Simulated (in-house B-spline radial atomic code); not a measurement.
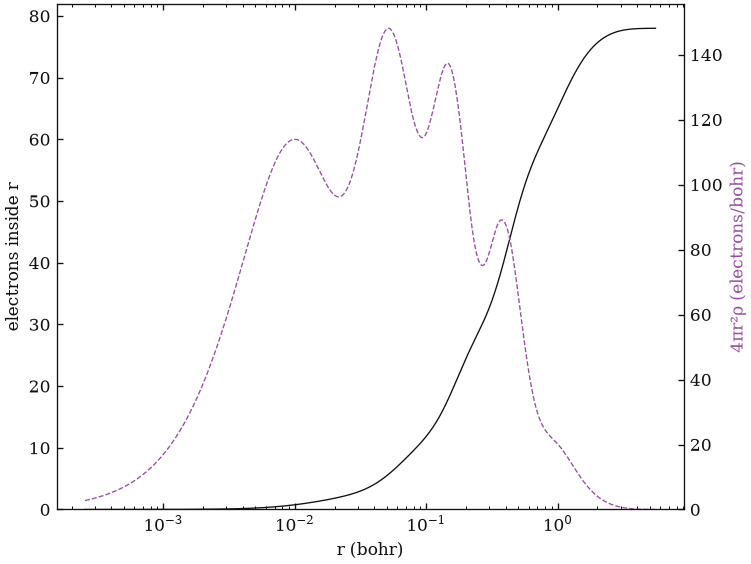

The gold ion Au⁺ in the configuration [Xe] 4f14 5d10. Computed with an in-house B-spline radial code: scalar-relativistic (spin-free one-electron X2C) LDA (Slater, PW92), spin-polarised, spherical fractional occupations, Fermi nucleus, basis-set limit. Radial functions and radii carry no picture-change correction.

The plot shows the number of electrons inside radius r (solid) and the radial density 4πr²ρ (dashed).

What does the plot show?

The count levels off at 78 electrons. Half of them lie within 0.375 bohr, 90 % within 1.31 bohr and 99 % within 2.63 bohr. The radial density has minima at 0.022, 0.093 and 0.27 bohr, where the count stands at 2.0, 11.1 and 30.2; these part the shells that the density resolves.

Run time: the calculation behind this took 0.23 s of wall time on one thread (processor not recorded).
